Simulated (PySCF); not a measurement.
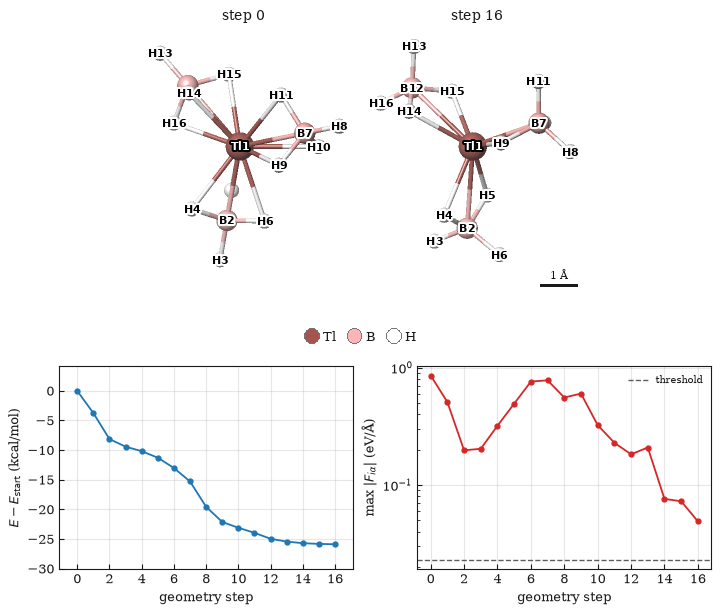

First and last geometry of a relaxation of TlB3H12, with the history of the run. The picture is a ball-and-stick view, seen at a tilt.

All numbers below come from RKS PBE0, Tl def2-SVP with ECP60, B def2-SVP, H def2-SVP; non-relativistic Hamiltonian with scalar-relativistic core potentials; density fitting (PySCF 2.14.0). (symmetry kept (C3h))

> What do the curves and the structures tell?

The run was cut off at its time limit before the relaxation converged, so the last structure is only a point on the way. Over 16 geometry steps the energy falls by 25.9 kcal/mol. The largest force component goes from 0.86 to 0.049 eV/Å. The largest moves after the best rigid fit, 0.96 Å, are those of H6, H11 and H16. By element the largest moves are H 0.96 Å, B 0.30 Å. Tl stays in place. Near-neighbour distances that change, for instance: Tl1–H11 2.189 → 3.116 Å, Tl1–B12 2.260 → 2.413 Å, Tl1–H10 2.189 → 2.077 Å, B12–H16 1.250 → 1.207 Å. Bond angles that change, for instance: Tl1–B2–H3 180.0° → 121.8°, Tl1–B2–H6 70.6° → 114.7°, H3–B2–H6 109.4° → 123.6°.

Time and hardware: the PySCF run behind this (16 atoms in its input) was stopped at its time limit after 11 min of wall time on 2 threads of Intel Xeon at 2.5 GHz (Skylake/Cascade Lake). The host was shared with other jobs, which can slow a run.
